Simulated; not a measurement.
# H2O on Al(100), hollow start, 2x2 cell: work function, bands and core levels, part 2 of 4

Wanted: core-level shifts and unfolded surface bands for H2O on Al(100), hollow start, 2x2 cell.

DFT, PBE, plane-wave PAW, default files, scalar-relativistic.

So far, work function, upper face (eV): step 2 (the clean face) 4.27.

### Step 3. Relaxation

System of this step: Al20H2O. The cell holds 23 atoms: 2 H, 1 O and 20 Al. Cell: a = 5.713 Å, b = 5.713 Å, c = 24.780 Å, α = 90.0°, β = 90.0°, γ = 90.0°. It derives from Al. How the cell was made: adsorbate; added: H2O; site: hollow; coverage 0.25 monolayer; cell: 2x2; on one face. Regions: ad, 3 atoms (2 H and 1 O); L1, 4 atoms (4 Al); L2, 4 atoms (4 Al); L3, 4 atoms (4 Al); rest, 8 atoms (8 Al). Vacuum lies along c.

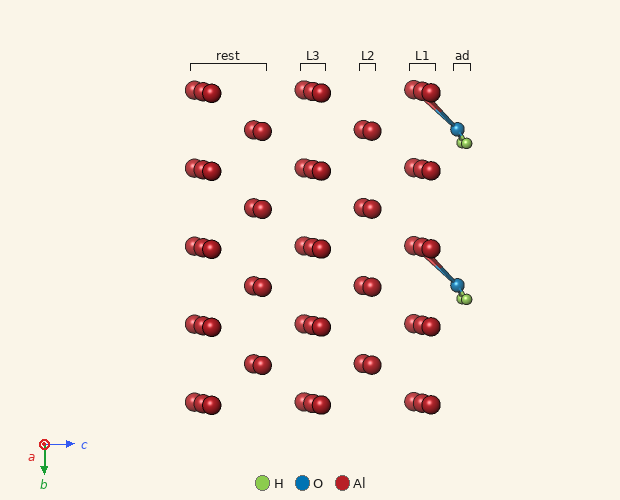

The cell of this step (hydrogen green, oxygen blue, aluminium red). Bonds to atoms that aren't drawn are left out. 1×2×1 cells are drawn. Some periodic images of atoms are drawn too.

Levels and vacuum steps follow bond lengths, so the atoms are relaxed first. 12 atoms are held to stand for the bulk. A dipole correction cancels the field between unlike faces.

input.yaml

```yaml
crystal:
  lattice:
    - [5.713422792, 0.0, 0.0]
    - [0.0, 5.713422792, 0.0]
    - [0.0, 0.0, 24.78]
  atoms:
    - { symbol: H, position: [0.386376025, 0.337513215, 0.697336562] }
    - { symbol: H, position: [0.120227276, 0.337513215, 0.697336562] }
    - { symbol: O, position: [0.250158005, 0.25, 0.68724778] }
    - { symbol: Al, position: [0.0, 0.0, 0.628732849] }
    - { symbol: Al, position: [0.5, 0.0, 0.628732849] }
    - { symbol: Al, position: [0.0, 0.5, 0.628732849] }
    - { symbol: Al, position: [0.5, 0.5, 0.628732849] }
    - { symbol: Al, position: [0.25, 0.25, 0.547215496] }
    - { symbol: Al, position: [0.75, 0.25, 0.547215496] }
    - { symbol: Al, position: [0.25, 0.75, 0.547215496] }
    - { symbol: Al, position: [0.75, 0.75, 0.547215496] }
    - { symbol: Al, position: [0.0, 0.0, 0.465698144] }
    - { symbol: Al, position: [0.5, 0.0, 0.465698144] }
    - { symbol: Al, position: [0.0, 0.5, 0.465698144] }
    - { symbol: Al, position: [0.5, 0.5, 0.465698144] }
    - { symbol: Al, position: [0.25, 0.25, 0.384180791] }
    - { symbol: Al, position: [0.75, 0.25, 0.384180791] }
    - { symbol: Al, position: [0.25, 0.75, 0.384180791] }
    - { symbol: Al, position: [0.75, 0.75, 0.384180791] }
    - { symbol: Al, position: [0.0, 0.0, 0.302663438] }
    - { symbol: Al, position: [0.5, 0.0, 0.302663438] }
    - { symbol: Al, position: [0.0, 0.5, 0.302663438] }
    - { symbol: Al, position: [0.5, 0.5, 0.302663438] }
kpoints:
  mp_grid: { grid: [6, 6, 1] }
scf:
  occupations: { method: fermi_dirac, width: 0.05 }
  n_extra_bands: 17
hamiltonian:
  xc: pbe
  pseudopotentials: { kind: paw }
output:
  forces: true
  write_potential: true
  volumetric_format: []
efield:
  axis: 3
  dipole_correction: true
relax:
  f_tol: 0.03
  max_steps: 45
  constraints: [{ sites: [11, 12, 13, 14, 15, 16, 17, 18, 19, 20, 21, 22] }]
```

The run is started by

```
> dft run input.yaml --threads 4 --pin off --max-ram 12288MiB --backend cpu --events-out ev --progress --plain --runs-dir out
```

Numbers of over 12 decimals in the logs are rounded to 6 here.

The program printed:

```text
[...]
Crystal: 23 atoms, lattice volume = 808.898 Å³
Basis set: ecut = 420 eV, 15903 PW (Γ), exchange–correlation on 80×80×360 points (8 copies of the dense FFT grid, shifted against one another)
Bands: 51, of which v1, the nominal top of the filled ones, is band 34 counted from 1 (33 counted from 0)
Symmetry: 1 space group operations
[...]
k-points: 20 of 36 (time reversal used)
[...]
SCF iter   1: F=—  HF=-11343.526860 eV  |F-HF|=—  |Δ(HF+E_count)|=         —  Δρ=2.13e-3  dr2=7.19e-2  ethr=1.77e-3  p=0.143 e·Å  D=3.20e-2 V/Å  ΔV_dip=-0.79 eV  dr2_dipole=4.77e-3  V_vac-E_F(+/−)=3.43/4.23 eV  ⟨swp⟩=10.3  Hψ=6198  notcnv=0  defer=17
[...]
SCF iter   6: F=-11343.512736 eV  HF=-11343.512736 eV  |F-HF|=4.81e-8  |Δ(HF+E_count)|=   1.28e-6  Δρ=4.63e-6  dr2=5.33e-7  ethr=2.38e-8  p=0.149 e·Å  D=3.34e-2 V/Å  ΔV_dip=-0.83 eV  dr2_dipole=7.41e-9  V_vac-E_F(+/−)=3.50/4.33 eV  ⟨swp⟩=11.2  Hψ=9046  notcnv=0
SCF 1 converged in 6 iterations: F = -11343.512736 eV  dr2 = 5.33e-7
[...]
relax step   1: F+E_penalty+E_count = -11343.51273560 eV  Δ(F+E_penalty+E_count) = +0.000e0 eV  max|allowed force component| = 3.004e0 eV/Å  Δτ_max = 0.0000 Å  (6 SCF iters, dr2 threshold 2.25e-5 eV, accepted)
[...]
SCF iter   5: F=-11344.474202 eV  HF=-11344.474226 eV  |F-HF|=2.49e-5  |Δ(HF+E_count)|=   1.62e-5  Δρ=4.41e-5  dr2=4.09e-5  ethr=1.47e-7  p=0.133 e·Å  D=2.96e-2 V/Å  ΔV_dip=-0.73 eV  dr2_dipole=1.04e-6  V_vac-E_F(+/−)=3.61/4.34 eV  ⟨swp⟩=12.8  Hψ=10068  notcnv=0
SCF 2 converged in 5 iterations: F = -11344.474202 eV  dr2 = 4.09e-5
[...]
relax step   2: F+E_penalty+E_count = -11344.47420163 eV  Δ(F+E_penalty+E_count) = -9.615e-1 eV  max|allowed force component| = 9.512e-1 eV/Å  Δτ_max = 0.1945 Å  (5 SCF iters, dr2 threshold 1.00e-4 eV, accepted)
SCF iter   1: F=—  HF=-11344.788587 eV  |F-HF|=—  |Δ(HF+E_count)|=         —  Δρ=7.35e-3  dr2=2.25e-1  ethr=2.17e-3  p=0.133 e·Å  D=2.96e-2 V/Å  ΔV_dip=-0.73 eV  dr2_dipole=5.01e-2  V_vac-E_F(+/−)=3.62/4.36 eV  ⟨swp⟩=3.6  Hψ=3045  notcnv=0  defer=51
[...]
SCF iter   5: F=-11344.747433 eV  HF=-11344.747438 eV  |F-HF|=5.16e-6  |Δ(HF+E_count)|=   1.65e-5  Δρ=2.88e-5  dr2=1.40e-5  ethr=8.32e-8  p=0.079 e·Å  D=1.78e-2 V/Å  ΔV_dip=-0.44 eV  dr2_dipole=1.48e-6  V_vac-E_F(+/−)=3.90/4.34 eV  ⟨swp⟩=14.1  Hψ=10354  notcnv=0
SCF 3 converged in 5 iterations: F = -11344.747433 eV  dr2 = 1.40e-5
[...]
relax step   3: F+E_penalty+E_count = -11344.74743273 eV  Δ(F+E_penalty+E_count) = -2.732e-1 eV  max|allowed force component| = 9.913e-1 eV/Å  Δτ_max = 0.1950 Å  (5 SCF iters, dr2 threshold 5.66e-5 eV, accepted)
[... from here on, the SCF cycles and remarks between the steps are left out ...]
relax step   4: F+E_penalty+E_count = -11344.91216492 eV  Δ(F+E_penalty+E_count) = -1.647e-1 eV  max|allowed force component| = 1.186e0 eV/Å  Δτ_max = 0.1999 Å  (5 SCF iters, dr2 threshold 9.85e-5 eV, accepted)
relax step   5: F+E_penalty+E_count = -11345.09134897 eV  Δ(F+E_penalty+E_count) = -1.792e-1 eV  max|allowed force component| = 8.555e-1 eV/Å  Δτ_max = 0.2000 Å  (5 SCF iters, dr2 threshold 1.00e-4 eV, accepted)
relax step   6: F+E_penalty+E_count = -11345.21410095 eV  Δ(F+E_penalty+E_count) = -1.228e-1 eV  max|allowed force component| = 5.643e-1 eV/Å  Δτ_max = 0.1963 Å  (5 SCF iters, dr2 threshold 1.00e-4 eV, accepted)
relax step   7: F+E_penalty+E_count = -11345.30596672 eV  Δ(F+E_penalty+E_count) = -9.187e-2 eV  max|allowed force component| = 1.936e-1 eV/Å  Δτ_max = 0.1948 Å  (5 SCF iters, dr2 threshold 1.00e-4 eV, accepted)
relax step   8: F+E_penalty+E_count = -11345.36795504 eV  Δ(F+E_penalty+E_count) = -6.199e-2 eV  max|allowed force component| = 1.370e-1 eV/Å  Δτ_max = 0.1954 Å  (6 SCF iters, dr2 threshold 4.41e-6 eV, accepted)
relax step   9: F+E_penalty+E_count = -11345.40662417 eV  Δ(F+E_penalty+E_count) = -3.867e-2 eV  max|allowed force component| = 8.602e-2 eV/Å  Δτ_max = 0.1964 Å  (7 SCF iters, dr2 threshold 2.21e-6 eV, accepted)
relax step  10: F+E_penalty+E_count = -11345.42838229 eV  Δ(F+E_penalty+E_count) = -2.176e-2 eV  max|allowed force component| = 8.553e-2 eV/Å  Δτ_max = 0.1963 Å  (7 SCF iters, dr2 threshold 2.92e-6 eV, accepted)
relax step  11: F+E_penalty+E_count = -11345.43920821 eV  Δ(F+E_penalty+E_count) = -1.083e-2 eV  max|allowed force component| = 2.718e-1 eV/Å  Δτ_max = 0.1953 Å  (7 SCF iters, dr2 threshold 2.88e-6 eV, accepted)
relax step  12: F+E_penalty+E_count = -11345.44603437 eV  Δ(F+E_penalty+E_count) = -6.826e-3 eV  max|allowed force component| = 1.881e-1 eV/Å  Δτ_max = 0.1941 Å  (5 SCF iters, dr2 threshold 7.30e-5 eV, accepted)
relax step  13: F+E_penalty+E_count = -11345.45039603 eV  Δ(F+E_penalty+E_count) = -4.362e-3 eV  max|allowed force component| = 3.185e-1 eV/Å  Δτ_max = 0.1986 Å  (6 SCF iters, dr2 threshold 1.70e-5 eV, accepted)
relax step  14: F+E_penalty+E_count = -11345.41426269 eV  Δ(F+E_penalty+E_count) = +3.613e-2 eV  max|allowed force component| = 1.559e0 eV/Å  Δτ_max = 0.1950 Å  (6 SCF iters, dr2 threshold 4.86e-5 eV, rejected (line search))
relax step  15: F+E_penalty+E_count = -11345.45699377 eV  Δ(F+E_penalty+E_count) = -6.598e-3 eV  max|allowed force component| = 1.996e-1 eV/Å  Δτ_max = 0.0975 Å  (7 SCF iters, accepted)
relax step  16: F+E_penalty+E_count = -11345.46338406 eV  Δ(F+E_penalty+E_count) = -6.390e-3 eV  max|allowed force component| = 2.052e-1 eV/Å  Δτ_max = 0.0953 Å  (5 SCF iters, dr2 threshold 1.56e-5 eV, accepted)
relax step  17: F+E_penalty+E_count = -11345.46853892 eV  Δ(F+E_penalty+E_count) = -5.155e-3 eV  max|allowed force component| = 4.067e-1 eV/Å  Δτ_max = 0.1463 Å  (5 SCF iters, dr2 threshold 1.65e-5 eV, accepted)
relax step  18: F+E_penalty+E_count = -11345.47304515 eV  Δ(F+E_penalty+E_count) = -4.506e-3 eV  max|allowed force component| = 2.782e-1 eV/Å  Δτ_max = 0.0668 Å  (4 SCF iters, dr2 threshold 1.00e-4 eV, accepted)
relax step  19: F+E_penalty+E_count = -11345.47900984 eV  Δ(F+E_penalty+E_count) = -5.965e-3 eV  max|allowed force component| = 2.466e-1 eV/Å  Δτ_max = 0.1960 Å  (5 SCF iters, dr2 threshold 3.62e-5 eV, accepted)
relax step  20: F+E_penalty+E_count = -11345.48750877 eV  Δ(F+E_penalty+E_count) = -8.499e-3 eV  max|allowed force component| = 1.197e-1 eV/Å  Δτ_max = 0.1966 Å  (5 SCF iters, dr2 threshold 2.85e-5 eV, accepted)
[...]
relax step  30: F+E_penalty+E_count = -11345.57991943 eV  Δ(F+E_penalty+E_count) = +2.186e-4 eV  max|allowed force component| = 7.879e-2 eV/Å  Δτ_max = 0.0814 Å  (7 SCF iters, rejected (line search))
relax step  31: F+E_penalty+E_count = -11345.58103994 eV  Δ(F+E_penalty+E_count) = -9.019e-4 eV  max|allowed force component| = 2.988e-2 eV/Å  Δτ_max = 0.0407 Å  (6 SCF iters, accepted)
relax step  32: F+E_penalty+E_count = -11345.58173591 eV  Δ(F+E_penalty+E_count) = -6.960e-4 eV  max|allowed force component| = 5.457e-2 eV/Å  Δτ_max = 0.0488 Å  (6 SCF iters, accepted)
relax step  33: F+E_penalty+E_count = -11345.58188008 eV  Δ(F+E_penalty+E_count) = -1.442e-4 eV  max|allowed force component| = 1.332e-1 eV/Å  Δτ_max = 0.0732 Å  (5 SCF iters, dr2 threshold 9.97e-7 eV, accepted)
relax step  34: F+E_penalty+E_count = -11345.58257195 eV  Δ(F+E_penalty+E_count) = -6.919e-4 eV  max|allowed force component| = 3.420e-2 eV/Å  Δτ_max = 0.0191 Å  (3 SCF iters, dr2 threshold 1.77e-5 eV, accepted)
relax step  35: F+E_penalty+E_count = -11345.58300859 eV  Δ(F+E_penalty+E_count) = -4.366e-4 eV  max|allowed force component| = 1.286e-2 eV/Å  Δτ_max = 0.0426 Å  (6 SCF iters, accepted)
relax step  36: F+E_penalty+E_count = -11345.58050296 eV  Δ(F+E_penalty+E_count) = +2.506e-3 eV  max|allowed force component| = 3.735e-1 eV/Å  Δτ_max = 0.1970 Å  (7 SCF iters, rejected (line search))
relax step  37: F+E_penalty+E_count = -11345.58339942 eV  Δ(F+E_penalty+E_count) = -3.908e-4 eV  max|allowed force component| = 1.101e-1 eV/Å  Δτ_max = 0.0964 Å  (6 SCF iters, accepted)
relax step  38: F+E_penalty+E_count = -11345.58387796 eV  Δ(F+E_penalty+E_count) = -4.785e-4 eV  max|allowed force component| = 7.398e-2 eV/Å  Δτ_max = 0.0493 Å  (5 SCF iters, dr2 threshold 1.71e-6 eV, accepted)
relax step  39: F+E_penalty+E_count = -11345.58427912 eV  Δ(F+E_penalty+E_count) = -4.012e-4 eV  max|allowed force component| = 4.770e-2 eV/Å  Δτ_max = 0.0743 Å  (5 SCF iters, dr2 threshold 2.47e-6 eV, accepted)
relax step  40: F+E_penalty+E_count = -11345.58448522 eV  Δ(F+E_penalty+E_count) = -2.061e-4 eV  max|allowed force component| = 4.732e-2 eV/Å  Δτ_max = 0.0522 Å  (5 SCF iters, dr2 threshold 9.46e-7 eV, accepted)
relax step  41: F+E_penalty+E_count = -11345.58457046 eV  Δ(F+E_penalty+E_count) = -8.525e-5 eV  max|allowed force component| = 3.506e-2 eV/Å  Δτ_max = 0.0348 Å  (4 SCF iters, dr2 threshold 9.31e-7 eV, accepted)
relax step  42: F+E_penalty+E_count = -11345.58461256 eV  Δ(F+E_penalty+E_count) = -4.210e-5 eV  max|allowed force component| = 3.143e-2 eV/Å  Δτ_max = 0.0260 Å  (5 SCF iters, accepted)
SCF iter   1: F=—  HF=-11345.583749 eV  |F-HF|=—  |Δ(HF+E_count)|=         —  Δρ=2.06e-4  dr2=1.18e-4  ethr=1.82e-6  p=0.180 e·Å  D=4.03e-2 V/Å  ΔV_dip=-1.00 eV  dr2_dipole=6.35e-7  V_vac-E_F(+/−)=3.33/4.33 eV  ⟨swp⟩=3.0  Hψ=2344  notcnv=0  defer=69
[...]
SCF iter   5: F=-11345.584640 eV  HF=-11345.584640 eV  |F-HF|=2.69e-9  |Δ(HF+E_count)|=   8.92e-9  Δρ=7.06e-7  dr2=6.48e-9  ethr=1.47e-10  p=0.180 e·Å  D=4.03e-2 V/Å  ΔV_dip=-1.00 eV  dr2_dipole=4.54e-10  V_vac-E_F(+/−)=3.33/4.33 eV  ⟨swp⟩=11.0  Hψ=7681  notcnv=0
SCF 43 converged in 5 iterations: F = -11345.584640 eV  dr2 = 6.48e-9
relax step  43: F+E_penalty+E_count = -11345.58463987 eV  Δ(F+E_penalty+E_count) = -2.731e-5 eV  max|allowed force component| = 5.324e-3 eV/Å  Δτ_max = 0.0070 Å  (5 SCF iters, accepted)
NSCF: frozen V_eff on 20 k-points
[...]
WARN: The output density's exchange-correlation potential varies sharply where the density is thin. Do not read a vacuum level from v_tot or v_xc, or from such a field of the output density. On a cell that repeats whose density bears no net charge and no dipole along the vacuum's axis use v_es (v_loc + v_h of the components); under efield.dipole_correction with no amplitude use v_es + v_field, which holds any externa [...]
SCF converged after 5 iterations
Free energy (F): -11345.584640 eV
[...]
Internal energy: -11345.490851 eV  (E = F + TS)
E sigma→0 (E₀):  -11345.537745 eV
Entropy (-TS):   -0.093789 eV (-4.078 meV/atom)
Fermi energy:    1.179432 eV
Dipole field:    D = 0.040303 V/Å  (p = 0.180165 e·Å, saw-weighted, corrected)
Work function:   Φ+ = 3.3264 eV   Φ− = 4.3251 eV
[...]
--- Forces (eV/Å), atoms counted from 1 ---
  atom   1  H      0.00376373     0.00342456    -0.00054485
  atom   2  H     -0.00008346    -0.00289567     0.00098061
  atom   3  O     -0.00532359    -0.00174815     0.00223388
  atom   4  Al     0.00051072     0.00053933     0.00256362
  atom   5  Al     0.00096945     0.00031614    -0.00474578
  atom   6  Al    -0.00021689     0.00004249     0.00181995
  atom   7  Al     0.00027090    -0.00048727     0.00081477
  atom   8  Al     0.00127039    -0.00138465    -0.00071971
  atom   9  Al    -0.00104874    -0.00144738    -0.00061217
  atom  10  Al     0.00128253     0.00118750    -0.00028509
  atom  11  Al    -0.00124719     0.00130539    -0.00005163
  atom  12  Al     0.03300443     0.02384181    -0.04958023
  atom  13  Al    -0.01955808     0.02073997     0.04146743
  atom  14  Al     0.01353879    -0.01412264    -0.00079812
  atom  15  Al    -0.02214711    -0.03434434    -0.04946859
  atom  16  Al    -0.00319813     0.00333460     0.14818025
  atom  17  Al    -0.00055131     0.01368005     0.14540917
  atom  18  Al    -0.01372326     0.00053736     0.14545698
  atom  19  Al     0.00888758    -0.00872239     0.14827217
  atom  20  Al     0.00101981    -0.00561191    -0.14184291
  atom  21  Al    -0.00122088     0.00123740    -0.11791924
  atom  22  Al    -0.00166498     0.00160131    -0.12883280
  atom  23  Al     0.00547538    -0.00100853    -0.14178804
  max |Σ_I F_I| component: 1.50e-5 eV/Å
--- Band table (eV; the first three rows and the last of 20) ---
  k-point 0: bands = [... 30 lower, -0.0529, 0.0327, 0.6927, 0.8765, 0.8807, 1.1389, 1.1400, 1.4356, ... 13 higher]
  k-point 1: bands = [... 30 lower, 0.1738, 0.3088, 0.6897, 0.9924, 1.0608, 1.4072, 1.6981, 1.9179, ... 13 higher]
  k-point 2: bands = [... 30 lower, -0.2052, 0.6083, 0.8684, 1.0126, 1.1418, 1.7827, 2.2925, 2.3887, ... 13 higher]
  k-point 19: bands = [... 30 lower, 1.1606, 1.5337, 1.5397, 1.5440, 1.5993, 1.6272, 2.1565, 2.1629, ... 13 higher]
--- Relaxed structure (43 steps of the walk, 39 accepted, 0 SCFs on fresh bases) ---
  F+E_penalty+E_count = -11345.58463987 eV   max|allowed force component| = 5.324e-3 eV/Å
  atoms:
    - { symbol: H, position: [0.475968, 0.219485, 0.724326] }
    - { symbol: H, position: [0.282262, 0.028721, 0.724376] }
    - { symbol: O, position: [0.452964, 0.049112, 0.721747] }
    - { symbol: Al, position: [-0.010009, -0.00293336, 0.628419] }
    - { symbol: Al, position: [0.498267, 0.00208506, 0.634819] }
    - { symbol: Al, position: [0.00146291, 0.498443, 0.630508] }
    - { symbol: Al, position: [0.502804, 0.510678, 0.628414] }
    - { symbol: Al, position: [0.250720, 0.249375, 0.548177] }
    - { symbol: Al, position: [0.749163, 0.250562, 0.547200] }
    - { symbol: Al, position: [0.249486, 0.750888, 0.547151] }
    - { symbol: Al, position: [0.750462, 0.749620, 0.546305] }
    - { symbol: Al, position: [0.0, 0.0, 0.465698144] }
    - { symbol: Al, position: [0.500000, 0.0, 0.465698144] }
    - { symbol: Al, position: [0.0, 0.500000, 0.465698144] }
    - { symbol: Al, position: [0.500000, 0.500000, 0.465698144] }
    - { symbol: Al, position: [0.250000, 0.250000, 0.384180791] }
    - { symbol: Al, position: [0.75, 0.250000, 0.384180791] }
    - { symbol: Al, position: [0.250000, 0.75, 0.384180791] }
    - { symbol: Al, position: [0.75, 0.75, 0.384180791] }
    - { symbol: Al, position: [0.0, 0.0, 0.302663438] }
    - { symbol: Al, position: [0.500000, 0.0, 0.302663438] }
    - { symbol: Al, position: [0.0, 0.500000, 0.302663438] }
    - { symbol: Al, position: [0.500000, 0.500000, 0.302663438] }
```

The job ended after 9.9 min (4 threads of AMD EPYC 7R32 (Zen 2), shared host; peak memory 1.8 GiB; 39 min of CPU time).

Relaxation path (22 of 43):

| step | energy less that of the first step (eV) | largest force component (eV/Å) |
| --- | --- | --- |
| 1 | 0.0000 | 3.0044 |
| 3 | -1.2347 | 0.9913 |
| 5 | -1.5786 | 0.8555 |
| 7 | -1.7932 | 0.1936 |
| 9 | -1.8939 | 0.0860 |
| 11 | -1.9265 | 0.2718 |
| 13 | -1.9377 | 0.3185 |
| 15 | -1.9443 | 0.1996 |
| 17 | -1.9558 | 0.4067 |
| 19 | -1.9663 | 0.2466 |
| 21 | -1.9802 | 0.2443 |
| 23 | -2.0009 | 0.0505 |
| 25 | -2.0342 | 0.0961 |
| 27 | -2.0629 | 0.1747 |
| 29 | -2.0674 | 0.0516 |
| 31 | -2.0683 | 0.0299 |
| 33 | -2.0691 | 0.1332 |
| 35 | -2.0703 | 0.0129 |
| 37 | -2.0707 | 0.1101 |
| 39 | -2.0715 | 0.0477 |
| 41 | -2.0718 | 0.0351 |
| 43 | -2.0719 | 0.0053 |

Relaxation steps 14, 28, 30, 36 were tried and not accepted.

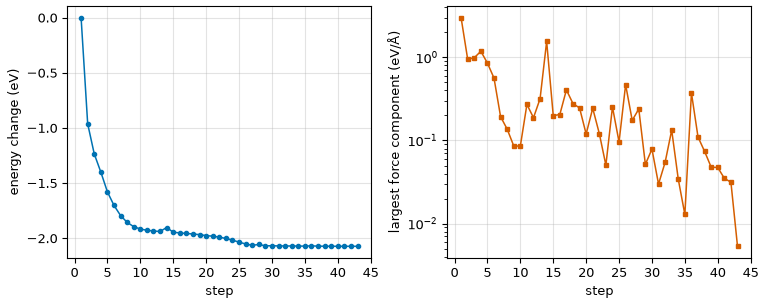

Energy and largest force along the relaxation.

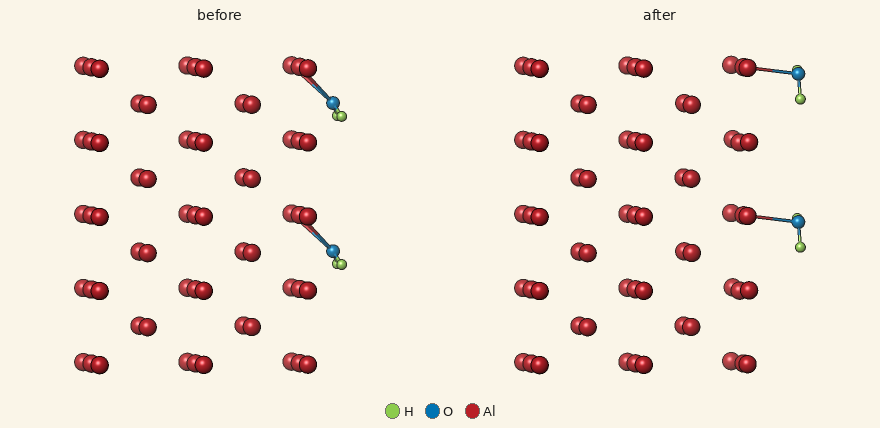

The structure before and after the relaxation, drawn at the same scale. Bonds to atoms that aren't drawn are left out.

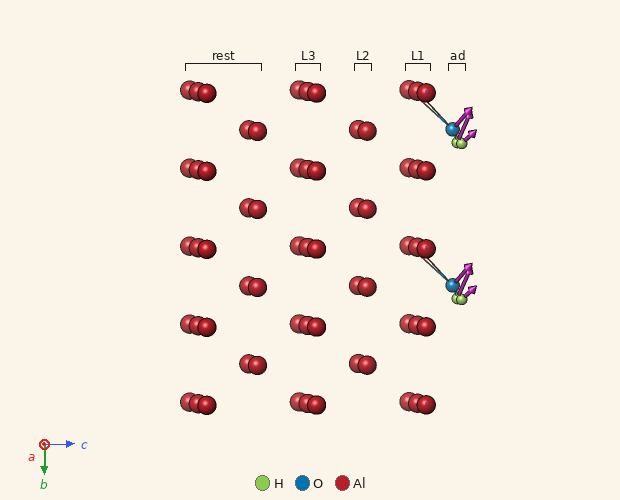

Displacements in the relaxation, scaled; the longest in the cell stands for 2.10 Å. Bonds to atoms that aren't drawn are left out. 1×2×1 cells are drawn. Some periodic images of atoms are drawn too.

The atoms that moved most (Å):

| atom | dx | dy | dz | length |
| --- | --- | --- | --- | --- |
| H2 | 0.926 | -1.764 | 0.670 | 2.102 |
| O3 | 1.159 | -1.148 | 0.855 | 1.841 |
| H1 | 0.512 | -0.674 | 0.669 | 1.079 |
| Al5 | -0.010 | 0.012 | 0.151 | 0.152 |
| Al7 | 0.016 | 0.061 | -0.008 | 0.064 |
| Al4 | -0.057 | -0.017 | -0.008 | 0.060 |
| Al6 | 0.008 | -0.009 | 0.044 | 0.046 |
| Al8 | 0.004 | -0.004 | 0.024 | 0.024 |

This step gave:

```yaml
free_energy: -11345.5846 eV
energy_at_zero_smearing: -11345.5377 eV
smearing_term_ts: 0.09379 eV
fermi_energy: 1.179 eV
symmetry_operations: 1
work_function_upper_face: 3.326 eV
work_function_lower_face: 4.325 eV
```

The relaxation ends 90 meV an atom lower, with a largest force component of 0.0053 eV/Å on the free atoms. Between step 2 and this run (23 atoms) the value for the work function, upper face moves from 4.27 eV to 3.33 eV (-22 %).

(Part 2 of 4 ends here.)

[Logs are printed without paths, hosts, clocks, repeated set-up lines and the standing remarks that a program may print on its own settings, such as how far it seeks lower states.]

[Hosts, paths, dates, database ids (printed as entryN), source tags and the programs' standing remarks are cut or masked in the printed files.]

[Maps of the electrostatic potential energy from the program leave out the sawtooth potential of an applied field or a dipole correction, so their vacuum need not be flat; work functions include it.]
